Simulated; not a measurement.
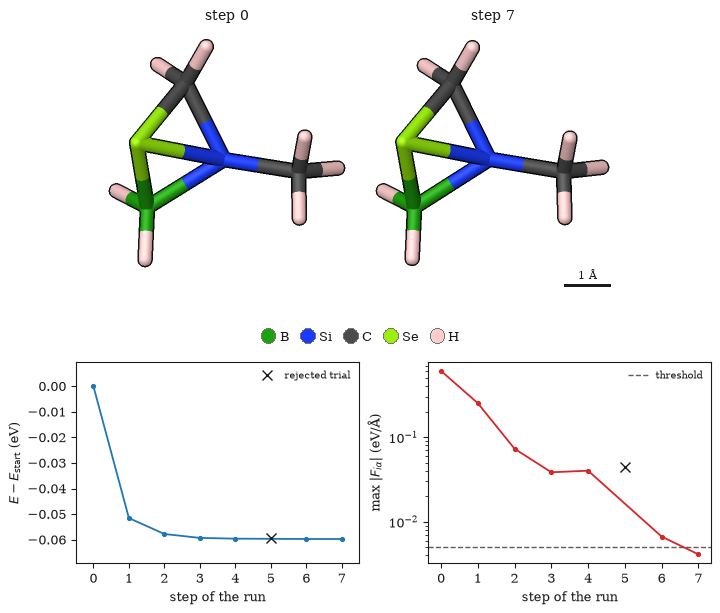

First and last geometry of a relaxation of C$_{2}$H$_{7}$BSeSi, with the history of the run. A stick model, seen at a tilt.

The start comes from PBE-D4/def2-SVP.

These are results of an electronic-structure code, RKS PBE0-D4/def2-TZVP, not measurements. Set-up: force threshold 0.005 eV/Å; at most 150 steps.

Q: Read the history and describe the run.

A: It converged. After 6 accepted moves (7 points after the start) the energy has fallen by 0.060 eV. Largest force component: 0.61 eV/Å at the start, 0.0041 eV/Å at the end. The line search rejected the trial step at point 5 of the run, counted from 0. The largest move after the best rigid fit is that of an H atom, 0.045 Å. Largest moves by element: H 0.045 Å, Si 0.036 Å, B 0.024 Å, C 0.021 Å, Se 0.020 Å. Among the contacts that change: Se–Si 2.367 → 2.328 Å, C–Si 1.890 → 1.859 Å, B–Si 1.993 → 1.970 Å, B–H 1.218 → 1.197 Å.

```
step  E − E(0), eV  largest force component, eV/Å      note
   0        0.0000                         0.6089          
   1       -0.0515                         0.2531          
   2       -0.0578                         0.0732          
   3       -0.0593                         0.0385          
   4       -0.0596                         0.0402          
   5       -0.0592                         0.0439  rejected
   6       -0.0597                         0.0067          
   7       -0.0597                         0.0041
```

A run of the PBE0-D4/def2-TZVP relaxation behind this (12 atoms in its input) took 50 s on 4 threads of Arm Neoverse V2. The command was `dft run in.yaml --threads 4 --pin off --events-out ev --progress --plain --max-ram 10444MiB`. The host was shared with other jobs. The program was a development build.
